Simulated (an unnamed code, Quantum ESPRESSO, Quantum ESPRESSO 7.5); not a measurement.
# Band line-up of the AlP/BeTe(110) superlattice, 5 + 5 layers, a = 5.473 Å

Wanted: the band alignment of the AlP/BeTe(110) superlattice, 5 + 5 layers, a = 5.473 Å.

Main program and level: Quantum ESPRESSO 7.5; plane-wave DFT, LDA, GBRV ultrasoft pseudopotentials (cross-check by the unnamed code with PAW datasets).

## Step 1: The structure

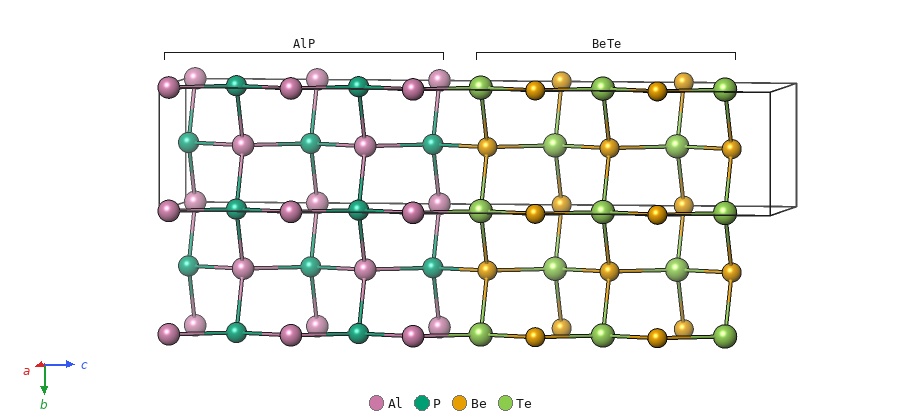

The starting structure, seen from the side, with the c axis across the page (aluminium pink, phosphorus teal, beryllium orange, tellurium green). 1×2×1 cells are drawn. Some periodic images of atoms are drawn too.

The cell holds 20 atoms: 5 Al, 5 P, 5 Be and 5 Te. Cell: a = 5.473 Å, b = 3.870 Å, c = 19.350 Å, α = 90.0°, β = 90.0°, γ = 90.0°. Regions: AlP, 10 atoms (5 Al and 5 P); BeTe, 10 atoms (5 Be and 5 Te). The structure's axis is c.

## Step 2: The superlattice in the unnamed code, atoms held

The atoms stay on the ideal cubic sites, so that each half of the superlattice is the very crystal whose bulk edges are computed below.

Input file input.yaml:

```yaml
crystal:
  lattice:
    - [5.473, 0.0, 0.0]
    - [0.0, 3.8699954134, 0.0]
    - [0.0, 0.0, 19.3499770672]
  atoms:
    - { symbol: Al, position: [0.0, 0.0, 0.0] }
    - { symbol: P, position: [0.25, 0.5, 0.0] }
    - { symbol: Al, position: [0.5, 0.5, 0.1] }
    - { symbol: P, position: [0.75, 0.0, 0.1] }
    - { symbol: Al, position: [0.0, 0.0, 0.2] }
    - { symbol: P, position: [0.25, 0.5, 0.2] }
    - { symbol: Al, position: [0.5, 0.5, 0.3] }
    - { symbol: P, position: [0.75, 0.0, 0.3] }
    - { symbol: Al, position: [0.0, 0.0, 0.4] }
    - { symbol: P, position: [0.25, 0.5, 0.4] }
    - { symbol: Be, position: [0.5, 0.5, 0.5] }
    - { symbol: Te, position: [0.75, 0.0, 0.5] }
    - { symbol: Be, position: [0.0, 0.0, 0.6] }
    - { symbol: Te, position: [0.25, 0.5, 0.6] }
    - { symbol: Be, position: [0.5, 0.5, 0.7] }
    - { symbol: Te, position: [0.75, 0.0, 0.7] }
    - { symbol: Be, position: [0.0, 0.0, 0.8] }
    - { symbol: Te, position: [0.25, 0.5, 0.8] }
    - { symbol: Be, position: [0.5, 0.5, 0.9] }
    - { symbol: Te, position: [0.75, 0.0, 0.9] }
kpoints:
  mp_grid: { grid: [6, 8, 1] }
hamiltonian:
  xc: lda
scf:
  occupations: { method: fermi_dirac, width: 0.02 }
  convergence: { dr2_threshold: 1.0e-08 }
output:
  eigenvalues: true
  write_potential: true
  write_density: true
  volumetric_format: npy
checkpoint:
  write: relax.run
  compress: false
  write_wavefunctions: false
```

On the command line:

```bash
$ dft run input.yaml --threads 4 --pin off --max-ram 8192MiB --backend cpu --events-out ev --progress --plain --runs-dir out
```

Numbers of over 12 decimals in the logs are rounded to 6 here.

The program printed:

```text
Engine: dft, aarch64-unknown-linux-gnu
Pseudopotentials: kind: paw
Pseudopotential: Al, paw, valence charge 3, recommended cutoff 420 eV (normal), Al.paw
Pseudopotential: P, paw, valence charge 5, recommended cutoff 420 eV (normal), P.paw
Pseudopotential: Be, paw, valence charge 2, recommended cutoff 420 eV (normal), Be.paw
Pseudopotential: Te, paw, valence charge 16, recommended cutoff 420 eV (normal), Te.paw
Functional definition: SPW92
  exchange = slater_x
  correlation = pw_c
Crystal: 20 atoms, lattice volume = 409.842 Å³
Basis set: ecut = 420 eV, 8043 PW (Γ)
Bands: 85, of which v1, the nominal top of the filled ones, is band 65 counted from 1 (64 counted from 0)
Symmetry: 4 space group operations
Space group: Pmm2 (ITA 25), of the structure as read, at distance tolerance 7.4e-5 Å
k-points: 20 of 48 (time reversal used)
Non-local potential: Al, projectors of the file, l = 0: 2, l = 1: 2, l = 2: 1
Non-local potential: P, projectors of the file, l = 0: 2, l = 1: 2, l = 2: 2
Non-local potential: Be, projectors of the file, l = 0: 2, l = 1: 2, l = 2: 1
Non-local potential: Te, projectors of the file, l = 0: 2, l = 1: 2, l = 2: 2, l = 3: 2
PAW form: soft (Blöchl's): semilocal exchange-correlation on the pseudo side does not see the compensation charge
PAW frozen core: Al, regenerated for the run's functional, and the local potential with it (the file was generated under x = pbe(κ = 0.804, μ = 0.219515), c = pbe(β = 0.066725))
PAW frozen core: P, regenerated for the run's functional, and the local potential with it (the file was generated under x = pbe(κ = 0.804, μ = 0.219515), c = pbe(β = 0.066725))
PAW frozen core: Be, regenerated for the run's functional, and the local potential with it (the file was generated under x = pbe(κ = 0.804, μ = 0.219515), c = pbe(β = 0.066725))
PAW frozen core: Te, regenerated for the run's functional, and the local potential with it (the file was generated under x = pbe(κ = 0.804, μ = 0.219515), c = pbe(β = 0.066725))
PAW one-centre angular grid: Al, 110 points (default); XC on 64 Gauss nodes
PAW one-centre angular grid: P, 110 points (default); XC on 64 Gauss nodes
PAW one-centre angular grid: Be, 110 points (default); XC on 64 Gauss nodes
PAW one-centre angular grid: Te, 590 points (default); XC on 64 Gauss nodes
Initial density: superposition of atomic densities (neutral atoms: chi_scale 0, normalization atom), corrected by the library's trained network
Initial wavefunctions: pseudopotential atomic-orbital guess
Functional: x = slater, c = lda
SCF iter   1: F=—  HF=-40779.681604 eV  |F-HF|=—  |Δ(HF+E_count)|=         —  Δρ=4.60e-3  dr2=1.01e-1  ethr=1.77e-3  ⟨swp⟩=12.2  Hψ=9709  notcnv=0  defer=60
preconditioner: auto → Resta (q_TF=auto, 2.253 Å⁻¹)  ε∞=4.5  [insulator: Δε(μ)=1.443 eV  Ē_g=8.808 eV  σ=0.020 eV  W_gap=1.00  n_scr=80 (ndim 8)  ℏωp=16.4 eV  f_vac=0.000  D(μ)=0.00/eV (n_scr^D=0)  ε∞_Penn≈4.5]
SCF iter   2: F=—  HF=-40779.662573 eV  |F-HF|=—  |Δ(HF+E_count)|=   1.90e-2  Δρ=2.27e-3  dr2=1.64e-2  ethr=7.74e-5  ⟨swp⟩=2.5  Hψ=2578  notcnv=0  defer=280
SCF iter   3: F=—  HF=-40779.658653 eV  |F-HF|=—  |Δ(HF+E_count)|=   3.92e-3  Δρ=5.06e-4  dr2=1.08e-3  ethr=1.26e-5  ⟨swp⟩=2.0  Hψ=2091  notcnv=0  defer=284
SCF iter   4: F=—  HF=-40779.658579 eV  |F-HF|=—  |Δ(HF+E_count)|=   7.34e-5  Δρ=1.00e-4  dr2=6.76e-5  ethr=8.33e-7  ⟨swp⟩=2.1  Hψ=2113  notcnv=0  defer=284
SCF iter   5: F=—  HF=-40779.658579 eV  |F-HF|=—  |Δ(HF+E_count)|=   1.86e-7  Δρ=2.56e-5  dr2=4.12e-6  ethr=5.20e-8  ⟨swp⟩=2.8  Hψ=2263  notcnv=0  defer=284
SCF iter   6: F=—  HF=-40779.658492 eV  |F-HF|=—  |Δ(HF+E_count)|=   8.70e-5  Δρ=6.32e-6  dr2=2.40e-7  ethr=3.17e-9  ⟨swp⟩=2.0  Hψ=2713  notcnv=0  defer=284
SCF iter   7: F=—  HF=-40779.658492 eV  |F-HF|=—  |Δ(HF+E_count)|=   1.96e-8  Δρ=1.93e-6  dr2=2.21e-8  ethr=1.85e-10  ⟨swp⟩=2.0  Hψ=2744  notcnv=0  defer=284
SCF iter   8: F=-40779.658492 eV  HF=-40779.658492 eV  |F-HF|=7.13e-10  |Δ(HF+E_count)|=   5.30e-9  Δρ=3.76e-7  dr2=1.16e-9  ethr=7.69e-12  ⟨swp⟩=13.4  Hψ=7795  notcnv=0
SCF 1 converged in 8 iterations: F = -40779.658492 eV  dr2 = 1.16e-9
  greatest PAW one-centre occupation: 0.999 electrons in one spin orbital (limit 2), on the Te atom at site 19 (counted from 0), in its partial waves of l = 2
SCF converged after 8 iterations
Free energy (F): -40779.658492 eV
Harris-Foulkes:  -40779.658492 eV  (|F-HF|=7.13e-10)
Internal energy: -40779.658492 eV  (E = F + TS)
E sigma→0 (E₀):  -40779.658492 eV
Fermi energy:    7.382124 eV
--- Per-component energies (eV) ---
  E_band       = -1352.895003
  E_kinetic    = 1487.380591
  E_local      = -15968.209020  (includes V_loc(G=0)·N_el)
  E_nonlocal   = -1262.349793
  E_hartree    = 8732.348483
  E_xc         = -1222.974372
  E_vxc        = -1083.674204  (∫ρ·V_xc dr)
  E_paw        = -27748.531975  (= ΣΔE_a)
  E_vpaw       = -1990.736945  (= ΣTr[D̂ρ^β])
  E_aug_tail   = -0.001088  (compensation charges beyond the density's cutoff)
  E_ewald      = -4801.731399
  E_core_change = 4.410082  (= ΣΔE_core)
  E_smearing   = -0.000000  (= −TS)
  E_closure    = 0.000000  (closes the sum)
  Σ components = -40779.658492   (vs F -40779.658492, Δ=0.00e0)
--- Band table (eV; the first three rows and the last of 20) ---
  k-point 0: bands = [... 61 lower, 6.5088, 6.5999, 6.6127, 6.6137, 8.1305, 8.7780, 8.7952, 9.0064, ... 16 higher]
  k-point 1: bands = [... 61 lower, 5.9058, 5.9099, 6.2760, 6.5741, 8.5075, 9.6522, 9.6677, 9.7613, ... 16 higher]
  k-point 2: bands = [... 61 lower, 5.3112, 5.3518, 5.5858, 6.4184, 8.9609, 9.0696, 9.1164, 9.3479, ... 16 higher]
  k-point 19: bands = [... 61 lower, 5.4396, 5.6694, 5.7650, 5.8797, 9.4286, 9.5110, 10.3616, 10.4486, ... 16 higher]
```

It took 25 s on 4 threads of Arm Neoverse V1, shared host; peak memory 1.3 GiB; 99 s of CPU time.

This step gave:

| Property | Result |
| --- | --- |
| free energy | -40779.6585 eV |
| Fermi energy | 7.382 eV |
| gap by band count | 1.517 eV |
| symmetry operations | 4 |

## Step 3: Ground state of bulk AlP

Each bulk is run alone at the common lattice constant, to place its band edges against its own mean potential.

Level of this step: plane-wave DFT, LDA, GBRV ultrasoft pseudopotentials (Quantum ESPRESSO 7.5).

System of this step: AlP, zinc blende at a = 5.473 Å. It takes space group F-43m (No. 216, cubic). Conventional cell: a = 5.473 Å, b = 5.473 Å, c = 5.473 Å, α = 90.00°, β = 90.00°, γ = 90.00°. Nearest to Al lie 4 P at 2.37 Å. P has 4 Al at 2.37 Å nearest. Farther neighbours are not listed.

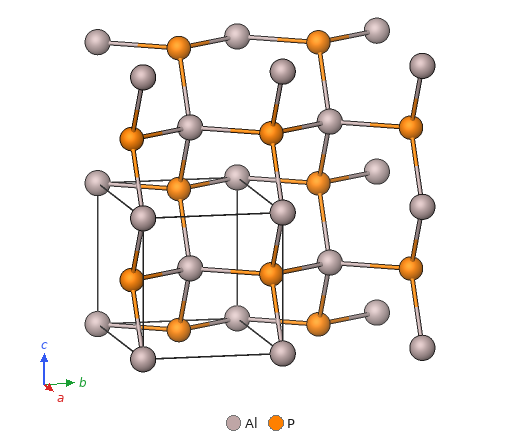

The cell of this step (aluminium light grey, phosphorus orange). 1×2×2 cells are drawn. Some periodic images of atoms are drawn too.

Input file a.in:

```
&control
  prefix = 'a'
  outdir = './out'
  pseudo_dir = './pseudo'
  calculation = 'scf'
  tprnfor = .true.
/
&system
  ibrav = 0
  nat = 4
  ntyp = 2
  ecutwfc = 40
  ecutrho = 200
  occupations = 'smearing'
  smearing = 'fd'
  degauss = 0.002
/
&electrons
  conv_thr = 1e-07
  mixing_beta = 0.5
  electron_maxstep = 120
/
ATOMIC_SPECIES
  Al  26.9815  al_lda_v1.uspp.F.UPF
  P   30.9738  p_lda_v1.5.uspp.F.UPF
CELL_PARAMETERS angstrom
  5.47300000000000 0.00000000000000 0.00000000000000
  0.00000000000000 3.86999541343397 0.00000000000000
  0.00000000000000 0.00000000000000 3.86999541343397
ATOMIC_POSITIONS crystal
  Al  0.000000000000 0.000000000000 0.000000000000
  P   0.250000000000 0.500000000000 0.000000000000
  Al  0.500000000000 0.500000000000 0.500000000000
  P   0.750000000000 0.000000000000 0.500000000000
K_POINTS automatic
  6 8 8 0 0 0
```

On the command line:

```bash
$ OMP_NUM_THREADS=1 mpirun -n 4 pw.x -nk 4 -in a.in > a.out
```

The program printed:

```text
Program PWSCF v.7.5 starts
[citation notice left out]

     Parallel version (MPI & OpenMP), running on       4 processor cores
     Number of MPI processes:                 4
     Threads/MPI process:                     1

     MPI processes distributed on     1 nodes
[...]
Current dimensions of program PWSCF are:
     Max number of different atomic species (ntypx) = 10
     Max number of k-points (npk) =  40000
     Max angular momentum in pseudopotentials (lmaxx) =  4
     Found identity + ( -0.5000 -0.5000 -0.5000) symmetry
     This is a supercell, fractional translations are disabled
     Message from routine setup:
     using ibrav=0 with symmetry is DISCOURAGED, use correct ibrav instead

     K-points division:     npool     =       4
     Subspace diagonalization in iterative solution of the eigenvalue problem:
     a serial algorithm will be used

     G-vector sticks info
     --------------------
     sticks:   dense  smooth     PW     G-vecs:    dense   smooth      PW
     Sum        1211     965    299                26427    18841    3227

     Using Slab Decomposition

     bravais-lattice index     =            0
     lattice parameter (alat)  =      10.3425  a.u.
     unit-cell volume          =     553.1500 (a.u.)^3
     number of atoms/cell      =            4
     number of atomic types    =            2
     number of electrons       =        16.00
     number of Kohn-Sham states=           12
     kinetic-energy cutoff     =      40.0000  Ry
     charge density cutoff     =     200.0000  Ry
     scf convergence threshold =      1.0E-07
     mixing beta               =       0.5000
     number of iterations used =            8  plain     mixing
     Exchange-correlation=  SLA  PZ   NOGX NOGC
                           (   1   1   0   0   0   0   0)

     celldm(1)=  10.342471  celldm(2)=   0.000000  celldm(3)=   0.000000
     celldm(4)=   0.000000  celldm(5)=   0.000000  celldm(6)=   0.000000

     crystal axes: (cart. coord. in units of alat)
               a(1) = (   1.000000   0.000000   0.000000 )
               a(2) = (   0.000000   0.707107   0.000000 )
               a(3) = (   0.000000   0.000000   0.707107 )

     reciprocal axes: (cart. coord. in units 2 pi/alat)
               b(1) = (  1.000000  0.000000  0.000000 )
               b(2) = (  0.000000  1.414214  0.000000 )
               b(3) = (  0.000000  0.000000  1.414214 )

     PseudoPot. # 1 for Al read from file:
     ./pseudo/al_lda_v1.uspp.F.UPF
     Pseudo is Ultrasoft + core correction, Zval =  3.0
     Generated by new atomic code, or converted to UPF format
     Using radial grid of  893 points,  3 beta functions with:
                l(1) =   0
                l(2) =   1
                l(3) =   2
     Q(r) pseudized with  8 coefficients,  rinner =    0.900   0.900   0.900
                                                       0.900   0.900

     PseudoPot. # 2 for P  read from file:
     ./pseudo/p_lda_v1.5.uspp.F.UPF
     Pseudo is Ultrasoft + core correction, Zval =  5.0
     Generated by new atomic code, or converted to UPF format
     Using radial grid of  903 points,  6 beta functions with:
                l(1) =   0
                l(2) =   0
                l(3) =   1
                l(4) =   1
                l(5) =   2
                l(6) =   2
     Q(r) pseudized with  8 coefficients,  rinner =    1.300   1.300   1.300
                                                       1.300   1.300

     atomic species   valence    mass     pseudopotential
     Al                3.00    26.98150     Al( 1.00)
     P                 5.00    30.97380     P ( 1.00)

      8 Sym. Ops. (no inversion) found

   Cartesian axes

     site n.     atom                  positions (alat units)
         1        Al     tau(   1) = (   0.0000000   0.0000000   0.0000000  )
         2        P      tau(   2) = (   0.2500000   0.3535534   0.0000000  )
         3        Al     tau(   3) = (   0.5000000   0.3535534   0.3535534  )
         4        P      tau(   4) = (   0.7500000   0.0000000   0.3535534  )

     number of k points=    60  Fermi-Dirac smearing, width (Ry)=  0.0020
                       cart. coord. in units 2pi/alat
        k(    1) = (   0.0000000   0.0000000   0.0000000), wk =   0.0052083
        k(    2) = (   0.0000000   0.0000000   0.1767767), wk =   0.0208333
        k(    3) = (   0.0000000   0.0000000   0.3535534), wk =   0.0208333
        k(    4) = (   0.0000000   0.0000000   0.5303301), wk =   0.0208333
        k(    5) = (   0.0000000   0.0000000  -0.7071068), wk =   0.0104167
        k(    6) = (   0.0000000   0.1767767   0.1767767), wk =   0.0208333
        k(    7) = (   0.0000000   0.1767767   0.3535534), wk =   0.0416667
        k(    8) = (   0.0000000   0.1767767   0.5303301), wk =   0.0416667
        k(    9) = (   0.0000000   0.1767767  -0.7071068), wk =   0.0208333
        k(   10) = (   0.0000000   0.3535534   0.3535534), wk =   0.0208333
[...]
k(   60) = (  -0.5000000  -0.7071068  -0.7071068), wk =   0.0052083

     Dense  grid:    26427 G-vectors     FFT dimensions: (  48,  36,  36)

     Smooth grid:    18841 G-vectors     FFT dimensions: (  45,  30,  30)

     Initial potential from superposition of free atoms

     starting charge      15.9953, renormalised to      16.0000
     Starting wfcs are   16 randomized atomic wfcs

     Self-consistent Calculation

     iteration #  1     ecut=    40.00 Ry     beta= 0.50
     Davidson diagonalization with overlap
     ethr =  1.00E-02,  avg # of iterations =  3.6

     total energy              =     -44.55896762 Ry
     estimated scf accuracy    <       0.18445698 Ry

     iteration #  2     ecut=    40.00 Ry     beta= 0.50
[...]
total energy              =     -44.58591497 Ry
     estimated scf accuracy    <       0.01486044 Ry

     iteration #  3     ecut=    40.00 Ry     beta= 0.50
[...]
total energy              =     -44.58576984 Ry
     estimated scf accuracy    <       0.00269438 Ry

     iteration #  4     ecut=    40.00 Ry     beta= 0.50
[...]
total energy              =     -44.58591908 Ry
     estimated scf accuracy    <       0.00003308 Ry

     iteration #  5     ecut=    40.00 Ry     beta= 0.50
[...]
c_bands:  1 eigenvalues not converged
[...]
total energy              =     -44.58596775 Ry
     estimated scf accuracy    <       0.00002564 Ry

     iteration #  6     ecut=    40.00 Ry     beta= 0.50
[...]
total energy              =     -44.58597382 Ry
     estimated scf accuracy    <       0.00000046 Ry

     iteration #  7     ecut=    40.00 Ry     beta= 0.50
[...]
End of self-consistent calculation

          k = 0.0000 0.0000 0.0000 (  2405 PWs)   bands (ev):

    -6.7382  -4.3907  -0.5930   2.6358   2.6358   4.7603   4.7603   4.7603
     6.2183   7.0823   7.7698   9.1978

          k = 0.0000 0.0000 0.1768 (  2381 PWs)   bands (ev):

    -6.6228  -4.3811  -0.5075   2.0528   2.7319   3.9261   4.4770   4.7322
     6.5915   7.8230   8.3151   9.1768

          k = 0.0000 0.0000 0.3536 (  2359 PWs)   bands (ev):

    -6.2881  -4.4206  -0.3120   1.3043   2.5357   3.0083   3.7335   4.6120
     7.0653   8.7979   9.3310   9.6274

          k = 0.0000 0.0000 0.5303 (  2364 PWs)   bands (ev):

    -5.7751  -4.6710  -0.1042   1.2817   1.2865   2.7898   3.4254   4.3348
     7.6784   8.8849   9.8589  10.1329

          k = 0.0000 0.0000-0.7071 (  2342 PWs)   bands (ev):

    -5.1780  -5.1780   0.3738   0.3739   1.8972   1.8973   3.9059   3.9059
     8.3876   8.3877  10.6950  10.8389

          k = 0.0000 0.1768 0.1768 (  2371 PWs)   bands (ev):

    -6.5083  -4.3654  -0.4294   2.0827   2.2250   3.6128   4.2807   4.2807
     7.3044   8.2050   8.5681   8.9029

[...]
the Fermi energy is     5.4481 ev

!    total energy              =     -44.58597409 Ry
     estimated scf accuracy    <       0.00000009 Ry
     smearing contrib. (-TS)   =      -0.00000000 Ry
     internal energy E=F+TS    =     -44.58597409 Ry

     The total energy is F=E-TS. E is the sum of the following terms:
     one-electron contribution =       6.84620556 Ry
     hartree contribution      =       3.69797103 Ry
     xc contribution           =     -20.33316874 Ry
     ewald contribution        =     -34.79698194 Ry

     convergence has been achieved in   7 iterations

     Forces acting on atoms (cartesian axes, Ry/au):

     atom    1 type  1   force =     0.00000000    0.00000000    0.00000000
     atom    2 type  2   force =     0.00000262    0.00000000    0.00000000
     atom    3 type  1   force =     0.00000000    0.00000000    0.00000000
     atom    4 type  2   force =    -0.00000262    0.00000000    0.00000000

     Total force =     0.000004     Total SCF correction =     0.000059
     SCF correction compared to forces is large: reduce conv_thr to get better values

[...]
=------------------------------------------------------------------------------=
   JOB DONE.
=------------------------------------------------------------------------------=
```

Read from the output:

```
free energy  : -606.6231 eV
Fermi energy : 5.448 eV
```

The run needed 7 iterations to bring the estimated error under 1e-07 Ry.

(Continued in part 2 of 7.)

[Logs are printed without paths, hosts, clocks, repeated set-up lines and the standing remarks that a program may print on its own settings, such as how far it seeks lower states.]

[Hosts, paths, dates, database ids (printed as entryN), source tags and the programs' standing remarks are cut or masked in the printed files.]

[Maps of the electrostatic potential energy from the unnamed code leave out the sawtooth potential of an applied field or a dipole correction, so their vacuum need not be flat; planar profiles and work functions include it.]
